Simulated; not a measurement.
A series of calculations on CH$_{9}$AsGeSi

### Relaxation

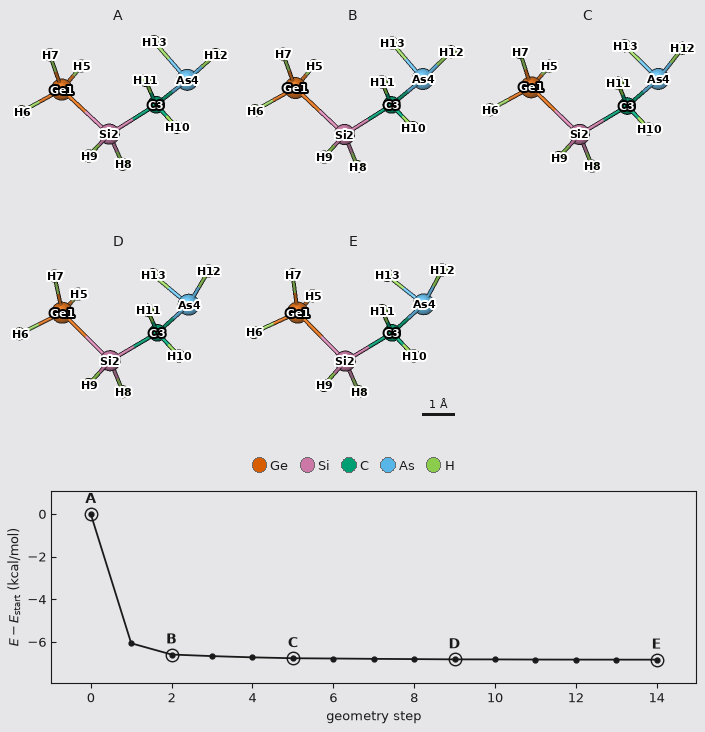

Frames of a relaxation of CH9AsGeSi, marked on the history of the run. The picture is a ball-and-stick view, seen at a tilt.

The run was meant to prepare an end point of a later path (inversion) calculation, from a guessed geometry; whether the relaxed structure still is that end point isn't judged here.

Method: RKS LDA/def2-SVP.

Input file:
```yaml
crystal:
  periodic: [false, false, false]
  atoms:
    - { symbol: Ge, position_ang: [-1.4629, 0.1918, 1.3696] }
    - { symbol: Si, position_ang: [0.2497, -1.066, 0.6141] }
    - { symbol: C, position_ang: [1.2455, -0.106, -0.6344] }
    - { symbol: As, position_ang: [0.2952, 0.2446, -2.2507] }
    - { symbol: H, position_ang: [-2.4431, 0.5597, 0.1479] }
    - { symbol: H, position_ang: [-2.306, -0.5253, 2.4363] }
    - { symbol: H, position_ang: [-0.9317, 1.5544, 1.9666] }
    - { symbol: H, position_ang: [-0.2251, -2.2706, -0.0201] }
    - { symbol: H, position_ang: [1.1017, -1.4072, 1.8052] }
    - { symbol: H, position_ang: [2.1766, -0.703, -0.8639] }
    - { symbol: H, position_ang: [1.5883, 0.8555, -0.1501] }
    - { symbol: H, position_ang: [1.3354, 1.1949, -2.8116] }
    - { symbol: H, position_ang: [-0.6032, 1.4425, -1.5942] }
basis:
  gaussian: { orbitals: def2-SVP }
hamiltonian:
  xc: lda
relax:
  f_tol: 0.015
  max_steps: 40
```

Run as
```bash
dft run input.yaml --threads 2 --pin off --max-ram 3072MiB --backend cpu --events-out ev --progress --plain --runs-dir out
```

Describe the path.

Answer. The atom that moves furthest after the best rigid fit is H12 (0.44 Å). Largest moves by element: H 0.44 Å, C 0.12 Å, Ge 0.11 Å, As 0.11 Å, Si 0.05 Å. Some distances before and after: Ge1–Si2 2.255 → 2.363 Å, As4–H13 1.635 → 1.541 Å, Si2–H8 1.442 → 1.509 Å, C3–As4 1.907 → 1.975 Å. Among the angles between lasting bonds that change: H12–As4–H13 93.8° → 90.8°, Si2–Ge1–H5 109.6° → 112.0°, As4–C3–H10 109.6° → 107.3°. The energy falls by 6.83 kcal/mol in 14 geometry steps. The largest force component goes from 1.5 to 0.008 eV/Å. The forces were under the threshold at step 8 (counted from 0), but the run went on from there. From step 0 to 2: H11 moves most (0.11 Å), energy −6.59 kcal/mol. From step 2 to 5: H12 moves most (0.16 Å), energy −0.17 kcal/mol. From step 5 to 9: H atoms move most (0.16 Å), energy −0.05 kcal/mol. From step 9 to 14: H7 moves most (0.11 Å), energy −0.01 kcal/mol.

### Relaxation

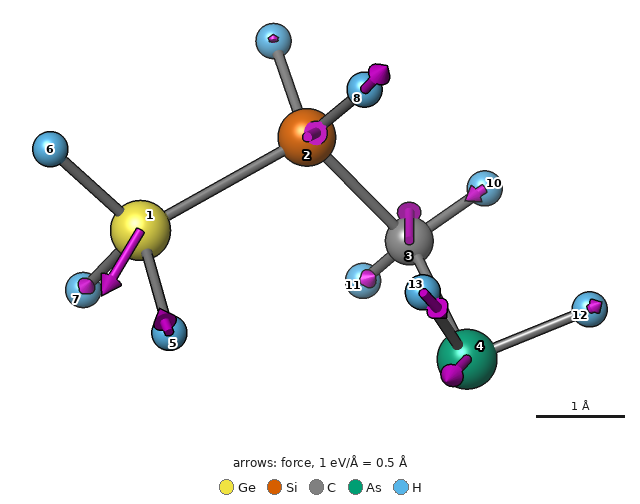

Starting geometry of CH₉AsGeSi with the computed forces as purple arrows. Style: ball-and-stick. Shown from a free direction.

The run was meant to prepare an end point of a later path (inversion) calculation, from a guessed geometry; whether the relaxed structure still is that end point isn't judged here.

Method: RKS LDA/def2-SVP. (no spin polarisation; force threshold 0.015 eV/Å; at most 40 steps)

Q: Is this structure relaxed? If not, where do the atoms go?

A: It isn't relaxed: the largest force vector, on the Ge atom, is 1.86 eV/Å. The final displacements have little in common with the starting forces (cosine between the two patterns 0.13). The energy falls by 30.8 kJ/mol in 24 accepted moves (25 points after the start). Largest force component: 1.6 eV/Å at the start, 0.0034 eV/Å at the end. The line search rejected the trial step at point 12 of the run, counted from 0. The forces were under the threshold at step 21 (counted from 0), but the run went on from there. An H atom moves most after the best rigid fit: 0.87 Å. By element the largest moves are H 0.87 Å, As 0.32 Å, C 0.21 Å, Si 0.16 Å, Ge 0.11 Å. Among the contacts that change: Ge–Si 2.255 → 2.364 Å, As–H 1.635 → 1.539 Å, As–C 1.907 → 1.975 Å, H–Si 1.442 → 1.509 Å. Bond angles that change, for instance: As–C–H 111.0° → 107.0°, Si–C–As 113.3° → 110.2°, H–As–H 93.8° → 91.0°. Among other motions, groups turn about As–C by about 40°. The run took 70 s on 2 threads of Arm Neoverse V1 (shared host), peak memory 0.2 GiB.

### Path

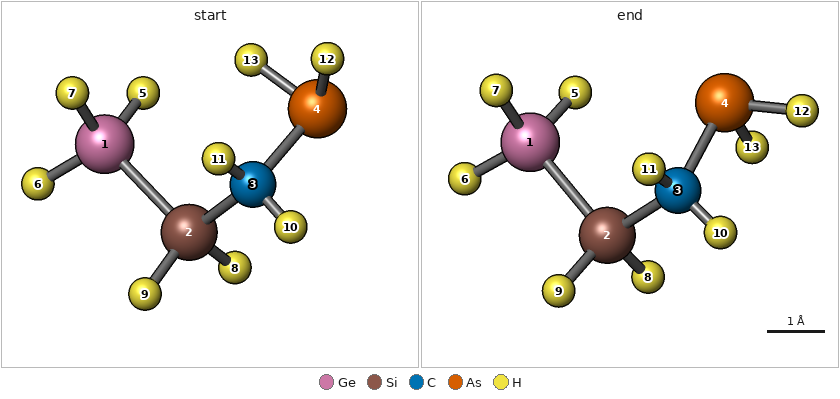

The two relaxed end points of a path for CH9AsGeSi. A ball-and-stick model, seen at a tilt.

Computed with RKS LDA/def2-SVP.

The input:
```yaml
crystal:
  periodic: [false, false, false]
  atoms:
    - { symbol: Ge, position_ang: [-1.517365, 0.267154, 1.306904] }
    - { symbol: Si, position_ang: [0.275254, -1.096393, 0.591744] }
    - { symbol: C, position_ang: [1.359484, -0.149468, -0.614093] }
    - { symbol: As, position_ang: [0.378123, 0.310524, -2.26518] }
    - { symbol: H, position_ang: [-2.604998, 0.410205, 0.217971] }
    - { symbol: H, position_ang: [-2.189376, -0.309047, 2.574389] }
    - { symbol: H, position_ang: [-1.000079, 1.686303, 1.645846] }
    - { symbol: H, position_ang: [-0.278023, -2.334716, -0.070566] }
    - { symbol: H, position_ang: [1.078898, -1.529196, 1.794065] }
    - { symbol: H, position_ang: [2.222315, -0.78616, -0.908837] }
    - { symbol: H, position_ang: [1.756944, 0.758795, -0.11436] }
    - { symbol: H, position_ang: [1.212133, 1.5601, -2.598557] }
    - { symbol: H, position_ang: [-0.672911, 1.177199, -1.544628] }
basis:
  gaussian: { orbitals: def2-SVP }
hamiltonian:
  xc: lda
neb:
  order_check: false
  images: 5
  f_tol: 0.03
  max_iterations: 60
  initial_path: idpp
  final_atoms:
    - { symbol: Ge, position_ang: [-1.52002018, 0.31758257, 1.44561557] }
    - { symbol: Si, position_ang: [0.25478232, -0.987035, 0.58682467] }
    - { symbol: C, position_ang: [1.35374401, 0.06046976, -0.51735592] }
    - { symbol: As, position_ang: [0.24975285, 1.14386639, -1.7457871] }
    - { symbol: H, position_ang: [-2.50361674, 0.73777877, 0.33061455] }
    - { symbol: H, position_ang: [-2.31541922, -0.4714164, 2.51043515] }
    - { symbol: H, position_ang: [-0.97493536, 1.60362667, 2.10867248] }
    - { symbol: H, position_ang: [-0.32904431, -2.11862726, -0.22348618] }
    - { symbol: H, position_ang: [1.03945569, -1.58184164, 1.73118439] }
    - { symbol: H, position_ang: [2.07163106, -0.58609989, -1.06379137] }
    - { symbol: H, position_ang: [1.9341903, 0.77105421, 0.11047024] }
    - { symbol: H, position_ang: [1.25299208, 1.13959149, -2.91283542] }
    - { symbol: H, position_ang: [-0.49311351, -0.06364967, -2.34586305] }
```

Command:
```bash
dft run input.yaml --threads 2 --pin off --max-ram 3072MiB --backend cpu --events-out ev --progress --plain --runs-dir out
```

Predict the minimum-energy path and its barrier.

Answer. The barrier is about 38.6 kcal/mol in both directions, with image 3 at the top; the ends have nearly the same energy. The motion is an umbrella inversion at As4. No bond forms or breaks between the ends. Among the angles between lasting bonds that change up to the highest image: H12–As4–H13 90.8° → 118.6°, C3–As4–H12 95.8° → 122.4°. The band converged in 25 iterations, with a climbing image at the top. At the top, the vibrational analysis gives one imaginary mode (913i cm⁻¹), as a transition state must have.

Energies of the converged images:

```json
{"image": "0", "path (Å)": "0.00", "E (kcal/mol)": "0.0"}
{"image": "1", "path (Å)": "1.04", "E (kcal/mol)": "0.2"}
{"image": "2", "path (Å)": "2.08", "E (kcal/mol)": "0.2"}
{"image": "3", "path (Å)": "3.11", "E (kcal/mol)": "38.6"}
{"image": "4", "path (Å)": "3.95", "E (kcal/mol)": "3.7"}
{"image": "5", "path (Å)": "4.79", "E (kcal/mol)": "0.1"}
{"image": "6", "path (Å)": "5.63", "E (kcal/mol)": "-0.1"}
```

The geometry at the top of the path:

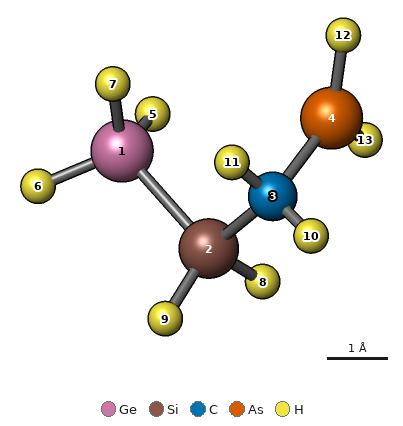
